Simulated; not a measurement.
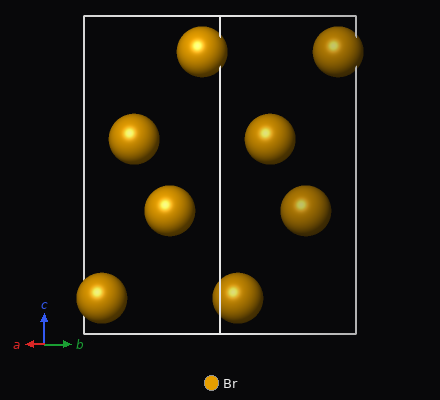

The structure, seen along [110]; the drawing may span several cells.

Structure (in its standard cell), the input geometry of an electronic-structure calculation (not necessarily at equilibrium):

```cif
data_structure
_symmetry_space_group_name_H-M 'Cmce'
_symmetry_Int_Tables_number 64
_cell_length_a 7.4509
_cell_length_b 4.3981
_cell_length_c 8.8546
_cell_angle_alpha 90.000
_cell_angle_beta 90.000
_cell_angle_gamma 90.000
_cell_volume 290.16
loop_
_atom_site_label
_atom_site_type_symbol
_atom_site_symmetry_multiplicity
_atom_site_Wyckoff_symbol
_atom_site_fract_x
_atom_site_fract_y
_atom_site_fract_z
_atom_site_occupancy
Br1 Br 8 f 0.50000 0.63125 0.11266 1
```

Question: What does the kinematic electron diffraction pattern along [110] look like at 80 kV (B = 0.5 Å²)?

Answer: The spots form a rectangular net whose two shortest vectors correspond to d = 8.85 Å and 3.79 Å, 90.0° apart. They are 0 0 1 (itself extinct) and 1 -1 0 (itself extinct). The pattern has symmetry 2mm. A glide plane extinguishes reflections such as 1 -1 0, 3 -3 0; a screw axis and a glide plane both extinguish reflections such as 0 0 1, 0 0 3, 0 0 5; reflections such as 2 -2 -2, 2 -2 2 are allowed by the space group alone, but for these atoms absent or too weak to see.

Strongest reflections with d > 1.11 Å, one of each family (|F|² from tabulated Gaussian fits of the electron scattering factors, times a small damping for the curvature of the Ewald sphere):

```csv
hkl,d (Å),I (strongest = 100)
0 0 4,2.214,100
1 -1 2,2.878,88
1 -1 1,3.482,56
2 -2 3,1.594,39
2 -2 1,1.852,32
1 -1 5,1.604,21
```

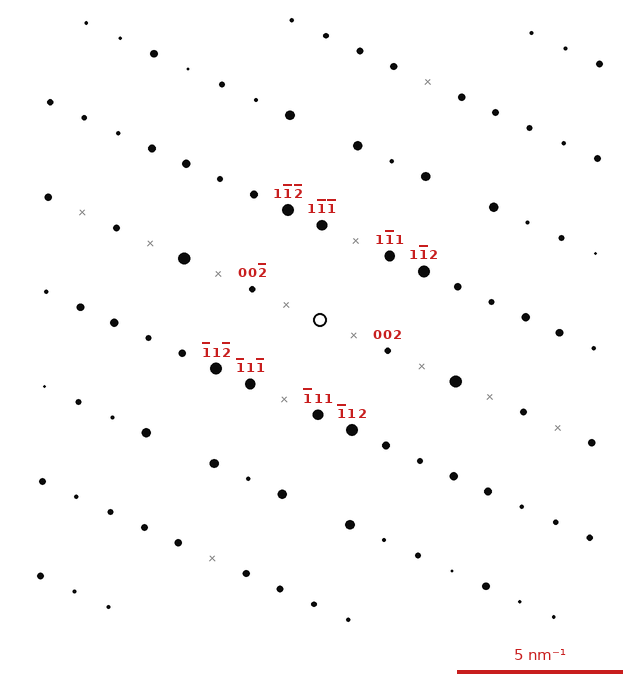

Calculated pattern, seen from the source side with [110] pointing towards the source; crosses mark the places of extinct reflections.

Run time: the HSE06 single point behind this (4 atoms in its input) took 65 s (wall time) on 4 threads (processor not recorded). The program was a development build.
